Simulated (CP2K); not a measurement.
# C2H8AlFS (SMILES [CH3][Al-]([CH3])([F])[SH2+]): MNDO

Aim: the vertical ionisation energy of C2H8AlFS at MNDO, from 2 runs. 

Program for the calculation: CP2K 2026.2.

3 further runs of the same task are left out: 1 that didn't finish, 2 set aside as unsound or not needed.

### Step 1. Starting point

The species is C2H8AlFS (13 atoms), meant as a singlet with charge 0. SMILES: `[CH3][Al-]([CH3])([F])[SH2+]`. The shape comes from a force field and isn't a relaxed structure. This is one conformer, not always the lowest.

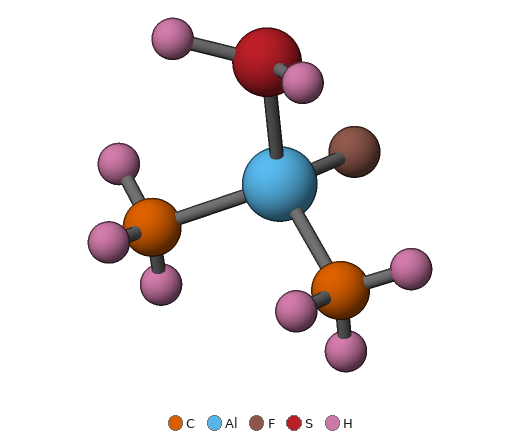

The structure, seen from a chosen angle (carbon orange, aluminium blue, fluorine brown, sulfur red, hydrogen pink).

### Step 2. The energy at MNDO

calc.inp

```
&GLOBAL
 PROJECT_NAME calc
 RUN_TYPE ENERGY
 PRINT_LEVEL MEDIUM
&END

&FORCE_EVAL
 METHOD Quickstep
 &DFT
  &QS
   METHOD MNDO
   EPS_DEFAULT 1.0E-10
   &SE
    &COULOMB
     CUTOFF [angstrom] 50
     RC_RANGE [angstrom] 0
    &END
    &EXCHANGE
     CUTOFF [angstrom] 50
     RC_RANGE [angstrom] 0
    &END
   &END
  &END
  # isolated system
  &POISSON
   PERIODIC NONE
   POISSON_SOLVER ANALYTIC
  &END
  # self-consistent field
  &SCF
   SCF_GUESS ATOMIC
   EPS_SCF 1.0E-07
   MAX_SCF 80
   ADDED_MOS 2
   &DIAGONALIZATION
    ALGORITHM STANDARD
   &END
   &MIXING
    METHOD DIRECT_P_MIXING
    ALPHA 0.4
   &END
  &END
  # extra output
  &PRINT
   &MOMENTS
    PERIODIC F
    REFERENCE COM
    MAX_MOMENT 1
   &END
   &MO ON
    ENERGIES T
    OCCUPATION_NUMBERS T
    NDIGITS 6
    &EACH
     QS_SCF 0
    &END
    ADD_LAST NUMERIC
   &END
   &HIRSHFELD OFF
   &END
  &END
 &END
 # structure
 &SUBSYS
  # vacuum box
  &CELL
   ABC 12.7 12.1 12.1
   PERIODIC NONE
  &END
  &COORD
   C     -1.444100    -1.046100     0.287400
   Al    -0.224700     0.309100    -0.511200
   C      1.530300    -0.542000    -0.735200
   F     -0.752100     0.861100    -2.121900
   S     -0.038900     2.062700     0.830600
   H     -1.118500    -1.310600     1.266700
   H     -2.461300    -0.523900     0.396300
   H     -1.538200    -1.863300    -0.402100
   H      1.477300    -1.406800    -1.348200
   H      1.936500    -0.867700     0.295500
   H      2.262500     0.187200    -1.140100
   H     -0.822000     1.884100     1.960400
   H      1.213500     2.221500     1.236500
  &END
  &TOPOLOGY
   &CENTER_COORDINATES
   &END
  &END
 &END
&END
```

Run with:

```
$ OMP_NUM_THREADS=1 cp2k.psmp -i calc.inp > calc.out 2>&1
```

Log:

```text
CP2K| version string:                                       CP2K version 2026.2
[...]
 GLOBAL| Method name                                                        CP2K
[...]
 GLOBAL| Run type                                                         ENERGY
[...]
                             - Atoms:                                         13
[...]
                             - Spherical basis functions:                     28
[...]
 Number of electrons:                                                         32
[...]
     1 P_Mix/Diag. 0.40E+00    0.0     0.81116754       -34.3678009171 -3.44E+01
[...]
    20 DIIS/Diag.  0.31E-07    0.0     0.00000004       -41.4314918206 -2.13E-14
  *** SCF run converged in    20 steps ***
  Core-core repulsion energy [eV]:                           2146.46754666813922
  Core Hamiltonian energy [eV]:                             -1815.72976000120138
  Two-electron integral energy [eV]:                        -2916.29202869251912
  Electronic energy [eV]:                                   -3273.87577434746072
  Total energy [eV]:                                        -1127.40822767932173
  Atomic reference energy [eV]:                              1123.47303294368407
  Heat of formation [kcal/mol]:                               -90.74775361893505
[...]
 SE_DIPOLE| Moment [Debye]         -1.34591830      -3.09133916      -6.44681643
 SE_DIPOLE| Derivative [a.u.]       0.00000000       0.00000000       0.00000000
 ENERGY| Total FORCE_EVAL ( QS ) energy [hartree]            -41.431491820570699
[...]
```

Run time: 0.22 s. Hardware: 1 thread of Arm Neoverse V2, shared host.

### Step 3. The doublet cation, same level

gas.inp

```
&GLOBAL
  PROJECT_NAME gas
  RUN_TYPE ENERGY
  PRINT_LEVEL MEDIUM
&END
&FORCE_EVAL
  METHOD QS
  &DFT
    CHARGE 1
    MULTIPLICITY 2
    UKS T
    # Quickstep
    &QS
      METHOD MNDO
      EPS_DEFAULT 1.0E-10
      &SE
        &COULOMB
          CUTOFF [angstrom] 50
          RC_RANGE [angstrom] 0
        &END
        &EXCHANGE
          CUTOFF [angstrom] 50
          RC_RANGE [angstrom] 0
        &END
      &END
    &END
    &POISSON
      PERIODIC NONE
      POISSON_SOLVER ANALYTIC
    &END
    # self-consistent field
    &SCF
      SCF_GUESS ATOMIC
      EPS_SCF 1.0E-07
      MAX_SCF 100
      &DIAGONALIZATION
        ALGORITHM STANDARD
      &END
      &MIXING
        METHOD DIRECT_P_MIXING
        ALPHA 0.4
      &END
    &END
    # extra output
    &PRINT
      &MOMENTS
        PERIODIC F
        REFERENCE COM
        MAX_MOMENT 1
      &END
      &MO ON
        ENERGIES T
        OCCUPATION_NUMBERS T
        NDIGITS 6
        &EACH
          QS_SCF 0
        &END
        ADD_LAST NUMERIC
      &END
      &HIRSHFELD OFF
      &END
    &END
  &END
  # atoms, cell and kinds
  &SUBSYS
    &CELL
      ABC 12.7 12.1 12.1
      PERIODIC NONE
    &END
    &COORD
      C     -1.444100    -1.046100     0.287400
      Al    -0.224700     0.309100    -0.511200
      C      1.530300    -0.542000    -0.735200
      F     -0.752100     0.861100    -2.121900
      S     -0.038900     2.062700     0.830600
      H     -1.118500    -1.310600     1.266700
      H     -2.461300    -0.523900     0.396300
      H     -1.538200    -1.863300    -0.402100
      H      1.477300    -1.406800    -1.348200
      H      1.936500    -0.867700     0.295500
      H      2.262500     0.187200    -1.140100
      H     -0.822000     1.884100     1.960400
      H      1.213500     2.221500     1.236500
    &END
    &TOPOLOGY
      &CENTER_COORDINATES
      &END
    &END
  &END
&END
```

Run with:

```
$ OMP_NUM_THREADS=1 cp2k.psmp gas.inp > gas.out
```

Log:

```text
CP2K| version string:                                       CP2K version 2026.2
[...]
 GLOBAL| Method name                                                        CP2K
[...]
 GLOBAL| Run type                                                         ENERGY
[...]
                             - Atoms:                                         13
[...]
                             - Spherical basis functions:                     28
[...]
 Number of electrons:                                                         16
[...]
     1 P_Mix/Diag. 0.40E+00    0.0     0.40494839       -33.9368132581 -3.39E+01
[...]
    28 DIIS/Diag.  0.22E-06    0.0     0.00000007       -41.0937561173 -1.64E-12
  *** SCF run converged in    28 steps ***
  Core-core repulsion energy [eV]:                           2146.46754666813922
  Core Hamiltonian energy [eV]:                             -1794.09670020008775
  Two-electron integral energy [eV]:                        -2941.17763656597663
  Electronic energy [eV]:                                   -3264.68551848307561
  Total energy [eV]:                                        -1118.21797181493685
  Atomic reference energy [eV]:                              1123.47303294368407
  Heat of formation [kcal/mol]:                               121.18459812046372
[...]
 SE_DIPOLE| Moment [Debye]         -1.50827355       1.07949828      -6.46135596
 SE_DIPOLE| Derivative [a.u.]       0.00000000       0.00000000       0.00000000
 ENERGY| Total FORCE_EVAL ( QS ) energy [hartree]            -41.093756117277145
[...]
```

Run time: 0.26 s. Hardware: 1 thread of Arm Neoverse V2, shared host.

### Step 4. Outcome

Level: MNDO.

| quantity | value |
| --- | --- |
| singlet C2H8AlFS: total energy | -41.43149 Eh |
| singlet C2H8AlFS: dipole moment | 7.28 D |
| singlet C2H8AlFS: HOMO energy | -9.59 eV |
| singlet C2H8AlFS: LUMO energy | -1.10 eV |
| singlet C2H8AlFS: HOMO–LUMO gap | 8.49 eV |
| singlet C2H8AlFS: heat of formation | -90.7 kcal/mol |
| doublet cation: total energy | -41.09376 Eh |
| doublet cation: HOMO energy (highest over α and β) | -15.37 eV |
| doublet cation: heat of formation | 121.2 kcal/mol |
| vertical ionisation energy (to the doublet cation) | 9.190 eV |

**Reading.** Removing an electron at fixed nuclei costs 9.19 eV (212 kcal/mol).
